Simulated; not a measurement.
# MnSb: energy against volume

The task, for MnSb: follow energy and moments against volume.

Method: DFT PBE, scalar-relativistic, plane waves, PAW.

## 1. The starting structure

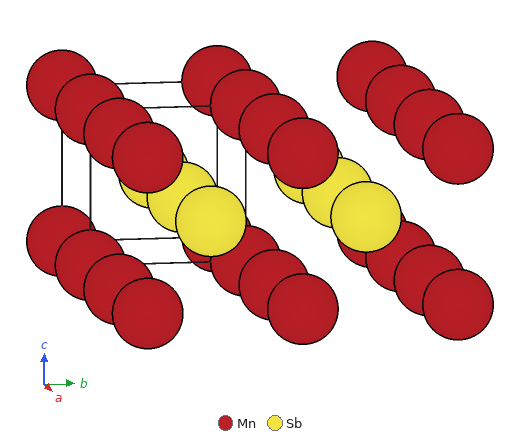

Start, viewed slightly off an axis; manganese red, antimony yellow. 3×2×1 cells are drawn. Atoms on the faces are drawn again on the opposite ones.

Structure file:

```
CELL_PARAMETERS angstrom
3.36364 0.00000 0.00000
0.00000 3.36364 0.00000
0.00000 0.00000 3.36364
ATOMIC_POSITIONS crystal
Mn 0.00000 0.00000 0.00000
Sb 0.50000 0.50000 0.50000
```

It is the result of an earlier relaxation at this level (volume 19.03 Å³/atom; gap on the mesh: none (metal), site moments up to 3.3 μB).

This is a hypothetical structure, made by putting the elements on a prototype's sites.

## 2. V/V0 = 0.8, start: antiferromagnetic, doubled cell, propagation vector (0, 1/2, 1/2)

Contents of input.yaml:

```yaml
crystal:
  lattice:
    - [3.1225304897, 0.0, 0.0]
    - [0.0, 3.1225304897, 3.1225304897]
    - [0.0, 0.0, 6.2450609794]
  atoms:
    - { symbol: Mn, position: [1.0, 0.0, 1.0], spin: 4.0 }
    - { symbol: Sb, position: [0.5, 0.5, 0.0] }
    - { symbol: Mn, position: [1.0, 0.0, 0.5], spin: -4.0 }
    - { symbol: Sb, position: [0.5, 0.5, 0.5] }
basis:
  ecutwfc: 420
kpoints:
  mp_grid: { grid: [12, 12, 6] }
hamiltonian:
  xc: pbe
scf:
  occupations: { method: gaussian, width: 0.1 }
  lower_state_search: "off"
output:
  forces: true
  stress: true
  eigenvalues: true
  populations: true
magnetization:
  spin_polarized: true
```

The run is started by

```console
$ dft run input.yaml --threads 1 --pin off --max-ram 2560MiB --backend cpu --events-out ev --progress --plain --runs-dir out
```

Output:

```text
Warning: RAYON_NUM_THREADS=1 ignored (pool sized by the plan → 1); use --threads N
Engine: dft, aarch64-unknown-linux-gnu
Pseudopotentials: kind: paw
Pseudopotential: Mn, paw, valence charge 15, recommended cutoff 420 eV (normal), Mn.paw
Pseudopotential: Sb, paw, valence charge 15, recommended cutoff 420 eV (normal), Sb.paw
Functional definition: PBE
  parameter kappa = 0.804
  parameter beta = 0.06672455060314922
  exchange = pbe_x(kappa = kappa, mu = beta*pi^2/3)
  correlation = pbe_c(beta = beta)
Crystal: 4 atoms, lattice volume = 60.891 Å³
Basis set: ecut = 420 eV, 1195 PW (Γ), exchange–correlation on 48×60×90 points (8 copies of the dense FFT grid, shifted against one another)
Bands: 41, of which v1, the nominal top of the filled ones, is band 30 counted from 1 (29 counted from 0)
Symmetry: 16 space group operations
Space group: P4/mmm (ITA 123), of the structure as read, at distance tolerance 3.9e-5 Å
Magnetic group: BNS 123.349 (UNI 1009), of the structure as read, at distance tolerance 3.9e-5 Å
k-points: 112 of 864
Non-local potential: Mn, projectors of the file, l = 0: 3, l = 1: 2, l = 2: 3, l = 3: 1
Non-local potential: Sb, projectors of the file, l = 0: 2, l = 1: 2, l = 2: 2, l = 3: 2
PAW form: soft (Blöchl's): semilocal exchange-correlation on the pseudo side does not see the compensation charge
PAW one-centre angular grid: Mn, 590 points (default); XC on 64 Gauss nodes
PAW one-centre angular grid: Sb, 590 points (default); XC on 64 Gauss nodes
Initial density: superposition of atomic densities (chi_scale 0.1, normalization cell)
Starting moments: Σ|m| = 8 μB on 2 of 4 sites
Starting magnetic order: antiferromagnet; a translation exchanges its spin sublattices: spin-degenerate at every k-point
Initial wavefunctions: pseudopotential atomic-orbital guess
Functional: x = pbe(κ = 0.804, μ = 0.2195149727645171), c = pbe(β = 0.06672455060314922)
the translation (0, 0, 0.5) carries every atom to within crystal.symmetry.tolerance of an atom of its element with the starting moment reversed, but both spin channels are solved: the dense FFT box has an odd point count along it
SCF iter   1: F=—  HF=-20765.292727 eV  |F-HF|=—  |Δ(HF+E_count)|=         —  Δρ=7.43e-2 (↑7.43e-2 ↓7.43e-2)  dr2=6.20e0  dr2_m=1.94e0  M=0.000 μB ∫|m|=5.913 μB  β_m=0.30  ethr=3.10e-3  ⟨swp⟩=6.2  Hψ=36924  notcnv=0  defer=140
preconditioner: auto → Kerker (q_TF=auto, 2.722 Å⁻¹)  [metal: Δε(μ)=0.002 eV  Ē_g=19.448 eV  σ=0.100 eV  W_gap=0.01  n_scr=18 (ndim 8)  ℏωp=31.6 eV  f_vac=0.000  D(μ)=2.99/eV (n_scr^D=30)]
spin=Collinear: Kerker preconditioning applied to the charge; magnetization (m = ρ↑ − ρ↓) channel mixes plain (no charge-response kernel on spin).
SCF iter   2: F=—  HF=-20764.589943 eV  |F-HF|=—  |Δ(HF+E_count)|=   7.03e-1  Δρ=5.75e-2 (↑5.75e-2 ↓5.75e-2)  dr2=4.44e-1  dr2_m=1.78e0  M=0.000 μB ∫|m|=6.177 μB  β_m=0.30  ethr=3.10e-3  ⟨swp⟩=2.3  Hψ=14405  notcnv=0  defer=764
Mixer restart at iter 2: flushing history
spin-set hold released at iteration 2 (the charge has settled, or the pull on large starting moments outlasts its swing): the magnetisation degrees of freedom join the quasi-Newton model from the next iteration; the mixer history was flushed
SCF iter   3: F=—  HF=-20764.702674 eV  |F-HF|=—  |Δ(HF+E_count)|=   1.13e-1  Δρ=4.68e-2 (↑4.68e-2 ↓4.68e-2)  dr2=3.38e-1  dr2_m=1.18e0  M=-0.000 μB ∫|m|=5.984 μB  β_m=0.52  ethr=7.39e-4  ⟨swp⟩=2.0  Hψ=10490  notcnv=0  defer=756
SCF iter   4: F=—  HF=-20764.979601 eV  |F-HF|=—  |Δ(HF+E_count)|=   2.77e-1  Δρ=2.18e-2 (↑2.18e-2 ↓2.16e-2)  dr2=3.51e-1  dr2_m=1.52e-1  M=0.001 μB ∫|m|=5.220 μB  β_m=0.46  ethr=5.64e-4  ⟨swp⟩=2.5  Hψ=13178  notcnv=0  defer=756
SCF iter   5: F=—  HF=-20764.967978 eV  |F-HF|=—  |Δ(HF+E_count)|=   1.16e-2  Δρ=7.50e-3 (↑7.37e-3 ↓7.50e-3)  dr2=3.32e-2  dr2_m=2.18e-2  M=-0.000 μB ∫|m|=4.896 μB  β_m=0.73  ethr=5.64e-4  ⟨swp⟩=2.1  Hψ=13733  notcnv=0  defer=766
SCF iter   6: F=—  HF=-20764.978206 eV  |F-HF|=—  |Δ(HF+E_count)|=   1.02e-2  Δρ=4.84e-3 (↑4.84e-3 ↓3.75e-3)  dr2=2.29e-2  dr2_m=4.98e-3  M=0.004 μB ∫|m|=4.656 μB  β_m=0.84  ethr=5.54e-5  ⟨swp⟩=1.8  Hψ=10238  notcnv=0  defer=766
SCF iter   7: F=—  HF=-20764.986848 eV  |F-HF|=—  |Δ(HF+E_count)|=   8.64e-3  Δρ=8.75e-3 (↑6.72e-3 ↓8.75e-3)  dr2=1.86e-1  dr2_m=1.04e-3  M=-0.036 μB ∫|m|=4.490 μB  β_m=0.52  ethr=3.81e-5  ⟨swp⟩=2.0  Hψ=13637  notcnv=0  defer=766  recentre
SCF iter   8: F=—  HF=-20764.979739 eV  |F-HF|=—  |Δ(HF+E_count)|=   7.11e-3  Δρ=1.14e-3 (↑1.14e-3 ↓7.96e-4)  dr2=9.01e-4  dr2_m=2.00e-4  M=0.001 μB ∫|m|=4.476 μB  β_m=0.76  ethr=3.81e-5  ⟨swp⟩=2.0  Hψ=11572  notcnv=0  defer=766
SCF iter   9: F=—  HF=-20764.980237 eV  |F-HF|=—  |Δ(HF+E_count)|=   4.98e-4  Δρ=4.16e-4 (↑3.54e-4 ↓4.16e-4)  dr2=4.93e-5  dr2_m=7.07e-5  M=-0.000 μB ∫|m|=4.436 μB  β_m=0.88  ethr=1.50e-6  ⟨swp⟩=2.0  Hψ=11979  notcnv=0  defer=766
SCF iter  10: F=—  HF=-20764.980291 eV  |F-HF|=—  |Δ(HF+E_count)|=   5.42e-5  Δρ=1.66e-4 (↑1.66e-4 ↓1.24e-4)  dr2=3.62e-5  dr2_m=4.31e-6  M=0.000 μB ∫|m|=4.404 μB  β_m=0.94  ethr=8.22e-8  ⟨swp⟩=2.2  Hψ=12423  notcnv=0  defer=766
SCF iter  11: F=—  HF=-20764.980291 eV  |F-HF|=—  |Δ(HF+E_count)|=   4.00e-7  Δρ=7.75e-5 (↑7.75e-5 ↓7.49e-5)  dr2=1.30e-5  dr2_m=1.57e-7  M=-0.000 μB ∫|m|=4.397 μB  β_m=0.94  ethr=6.04e-8  ⟨swp⟩=1.5  Hψ=8850  notcnv=0  defer=766
SCF iter  12: F=—  HF=-20764.980290 eV  |F-HF|=—  |Δ(HF+E_count)|=   1.43e-6  Δρ=2.82e-5 (↑2.82e-5 ↓1.91e-5)  dr2=6.18e-7  dr2_m=1.76e-7  M=-0.000 μB ∫|m|=4.396 μB  β_m=0.97  ethr=2.17e-8  ⟨swp⟩=2.0  Hψ=9622  notcnv=0  defer=766
SCF iter  13: F=-20764.980290 eV  HF=-20764.980290 eV  |F-HF|=3.56e-8  |Δ(HF+E_count)|=   1.03e-7  Δρ=6.06e-6 (↑2.73e-6 ↓6.06e-6)  dr2=3.85e-8  dr2_m=4.55e-9  M=0.000 μB ∫|m|=4.397 μB  ethr=1.67e-10  ⟨swp⟩=8.7  Hψ=46035  notcnv=0
SCF 1 converged in 13 iterations: F = -20764.980290 eV  dr2 = 3.85e-8
SCF converged after 13 iterations
Magnetization: 0.0000 μB (30.0000 up, 30.0000 down)
Absolute magnetization: 4.4092 μB (∫|ρ↑−ρ↓|, with the PAW one-centre terms)
Spin contamination: 1.6529 ħ² per cell (⟨S²⟩ above its minimum at these occupations)
Per-site moments (μB) at R_I (Å): [(2.0180716513157106, 1.115478675370811), (-1.6294497286886935e-6, 1.1154786753708112), (-2.0180498815613497, 1.115478675370811), (-1.6294497286062924e-6, 1.115478675370811)]
Free energy (F): -20764.980290 eV
Harris-Foulkes:  -20764.980290 eV  (|F-HF|=3.56e-8)
Internal energy: -20764.967938 eV  (E = F + TS)
E sigma→0 (E₀):  -20764.974114 eV
Entropy (-TS):   -0.012352 eV (-3.088 meV/atom)
Fermi energy:    18.650255 eV
--- Per-component energies (eV) ---
  E_band       = -456.890688
  E_kinetic    = 1046.616736
  E_local      = -5786.931473  (includes V_loc(G=0)·N_el)
  E_nonlocal   = 1218.693983
  E_hartree    = 2582.191866
  E_xc         = -510.805964
  E_vxc        = -492.722409  (∫ρ·V_xc dr)
  E_paw        = -11762.636376  (= ΣΔE_a)
  E_vpaw       = -1606.923713  (= ΣTr[D̂ρ^β])
  E_aug_tail   = -0.000022  (compensation charges beyond the density's cutoff)
  E_ewald      = -7552.096688
  E_smearing   = -0.012352  (= −TS)
  E_closure    = 0.000000  (closes the sum)
  Σ components = -20764.980290   (vs F -20764.980290, Δ=0.00e0)
--- Forces (eV/Å), atoms counted from 1 ---
  atom   1  Mn     0.00000000     0.00000000    -0.00000000
  atom   2  Sb     0.00000000    -0.00000000    -0.00000000
  atom   3  Mn     0.00000000     0.00000000     0.00000000
  atom   4  Sb     0.00000000     0.00000000     0.00000000
  max |Σ_I F_I| component: 1.55e-28 eV/Å
--- Stress (GPa, compression-positive) ---
       16.680974       0.000000       0.000000
        0.000000      15.592571      -0.000000
        0.000000      -0.000000      15.592571
  P = ⅓ Tr σ = 15.9554 GPa (159.554 kbar)
--- Band table (eV; the first three rows and the last of 224) ---
  k-point 0 ↑: bands = ["-61.3405", "-59.1946", "-30.1421", "-30.1421", "-30.1147", "-28.0497", "-28.0497", "-27.9917", "-10.8704", "-10.8700", "-10.8118", "-10.7844", "-10.7485", "-10.7485", "-10.7025", "-10.7020", "-10.7020", "-10.6205", "4.3727", "9.1226", "13.0219", "13.0219", "15.4936", "15.9909", "16.6284", "17.1491", "17.1491", "17.9937", "18.9795", "18.9795", "19.2721", "19.7109", "19.7109", "19.7124", "20.1107", "20.8428", "24.1770", "25.9302", "26.6075", "26.6099", "28.7528"]
  k-point 1 ↑: bands = ["-61.3405", "-59.1945", "-30.1424", "-30.1421", "-30.1148", "-28.0501", "-28.0497", "-27.9918", "-10.8641", "-10.8538", "-10.8031", "-10.7896", "-10.7455", "-10.7446", "-10.7083", "-10.7050", "-10.7040", "-10.6377", "4.5910", "8.6361", "12.9862", "13.1929", "15.6665", "15.7886", "16.8006", "17.0005", "17.1600", "17.6749", "18.5459", "18.8917", "18.9607", "19.3500", "19.8742", "20.3668", "20.4525", "21.2771", "24.2457", "26.3634", "27.3053", "27.3186", "28.1631"]
  k-point 2 ↑: bands = ["-61.3404", "-59.1945", "-30.1429", "-30.1420", "-30.1149", "-28.0511", "-28.0498", "-27.9920", "-10.8473", "-10.8091", "-10.8044", "-10.7802", "-10.7377", "-10.7347", "-10.7254", "-10.7128", "-10.7099", "-10.6844", "5.2315", "7.4859", "13.3649", "13.6777", "15.2124", "15.4071", "16.3896", "16.7442", "17.1823", "17.6980", "18.1353", "18.4531", "18.9225", "19.1743", "19.9635", "20.4963", "21.6836", "22.9949", "24.0007", "26.3583", "27.3793", "29.1494", "29.5601"]
  k-point 111 ↓: bands = ["-61.3379", "-59.1916", "-30.1537", "-30.1388", "-30.1388", "-28.0457", "-28.0457", "-28.0351", "-10.8174", "-10.8079", "-10.7853", "-10.7853", "-10.7529", "-10.7485", "-10.7485", "-10.7430", "-10.6191", "-10.6191", "9.1227", "9.1227", "13.0209", "13.0241", "13.0241", "13.0280", "15.6590", "15.9525", "16.9467", "17.4473", "17.4473", "18.4687", "18.5036", "19.4028", "20.0334", "20.0334", "20.9765", "21.1216", "24.1073", "24.2426", "28.6414", "28.7442", "28.7442"]
--- Löwdin populations: 4 sites ---
  site symbol       q [e]    m [muB]
     0     Mn     14.7863     2.1207
     1     Sb     14.9574    -0.0000
     2     Mn     14.7864    -2.1207
     3     Sb     14.9574    -0.0000
  spilling = 0.008542 (of n_electrons = 60.000000)
```

Run time: 40 s. Hardware: 1 thread of Arm Neoverse V2, shared host; peak memory 0.63 GiB.

This run gives -5191.2435 eV/atom at zero smearing, pressure 15.96 GPa and no gap on the mesh. Site moments in spheres: Mn +2.02, Mn -2.02 μB; cell moment 0.00 μB.

## 3. V/V0 = 0.86, start: antiferromagnetic, doubled cell, propagation vector (0, 1/2, 1/2)

Edit input.yaml of step 2 so:

```diff
@@ -2,5 +2,5 @@
   lattice:
-    - [3.1225304897, 0.0, 0.0]
-    - [0.0, 3.1225304897, 3.1225304897]
-    - [0.0, 0.0, 6.2450609794]
+    - [3.1987196318, 0.0, 0.0]
+    - [0.0, 3.1987196318, 3.1987196318]
+    - [0.0, 0.0, 6.3974392636]
   atoms:
@@ -24,2 +24,6 @@
   populations: true
+  write_density: true
+  write_potential: true
+  elf: true
+  volumetric_format: npy
 magnetization:
```

The run is started by

```console
$ dft run input.yaml --threads 1 --pin off --max-ram 2560MiB --backend cpu --events-out ev --progress --plain --runs-dir out
```

Output, shortened:

```text
[...]
SCF converged after 13 iterations
an eigenvalue changed by more than its tolerance at an iteration that met the thresholds in force, so the SCF went on 1 time: the last check found none over its tolerance
Magnetization: -0.0000 μB (30.0000 up, 30.0000 down)
Absolute magnetization: 5.7032 μB (∫|ρ↑−ρ↓|, with the PAW one-centre terms)
[...]
       10.693912       0.000000       0.000000
        0.000000       9.102125       0.000000
        0.000000       0.000000       9.102125
  P = ⅓ Tr σ = 9.6327 GPa (96.327 kbar)
--- Band table (eV; the first three rows and the last of 224) ---
[...]
--- Löwdin populations: 4 sites ---
  site symbol       q [e]    m [muB]
     0     Mn     14.6663     2.7408
     1     Sb     15.0930     0.0000
     2     Mn     14.6663    -2.7408
     3     Sb     15.0930     0.0000
  spilling = 0.008023 (of n_electrons = 60.000000)
```

Wall time 52 s (1 thread of Arm Neoverse V2, shared host); peak memory 0.66 GiB.

Per atom:

```
atom  moment in the atom's sphere (μB)  Löwdin electrons
 Mn1                              2.62             14.67
 Sb2                              0.00             15.09
 Mn3                             -2.62             14.67
 Sb4                              0.00             15.09
```

The Löwdin counts miss 0.48 of the 60 electrons, which the atomic orbitals do not span, so they are no charges.

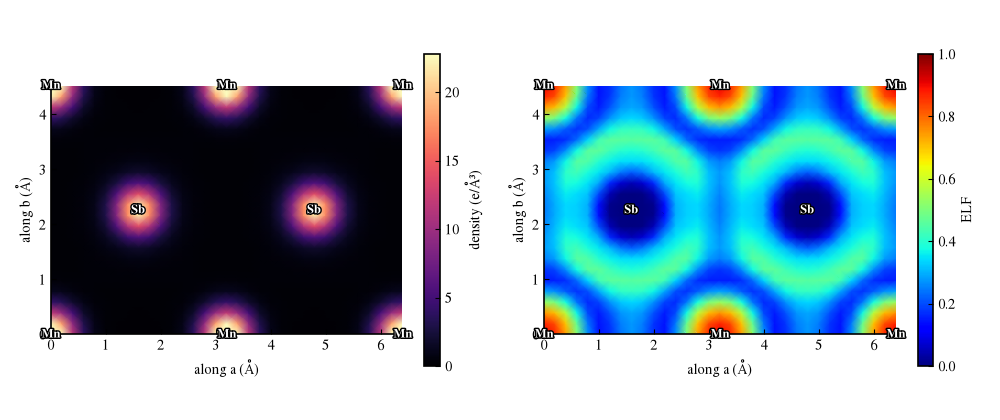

Density (left) and ELF (right) in a lattice plane of the grid's cell (edges 3.20 and 4.52 Å, at 0.000 of the third edge), which holds Mn and Sb. Only atoms in the plane are labelled; the density scale stops at 22.78 e/Å³. Both are smooth fields of the valence electrons: close to the nuclei they are not physical.

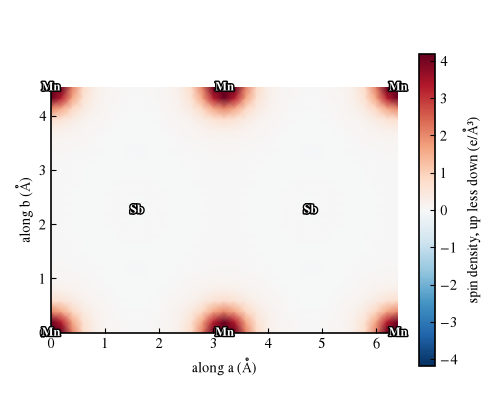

Spin density in a lattice plane of the grid's cell (edges 3.20 and 4.52 Å, at 0.000 of the third edge), which holds Mn and Sb.

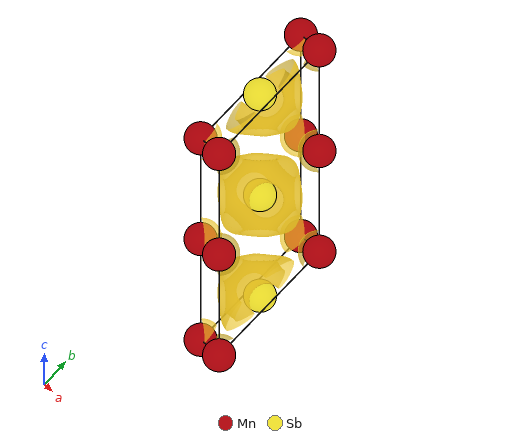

Surface of ELF = 0.40, drawn in one cell.

The highest ELF values outside the cores: 0.47 on the Sb–Mn line, 1.3 Å from Sb; 0.45 beside Sb, off the lines to its neighbours, 1.3 Å from Sb.

This run gives -5191.3341 eV/atom at zero smearing, pressure 9.63 GPa and no gap on the mesh. Site moments in spheres: Mn +2.62, Mn -2.62 μB; cell moment 0.00 μB.

(Part 1 of 3 ends here.)
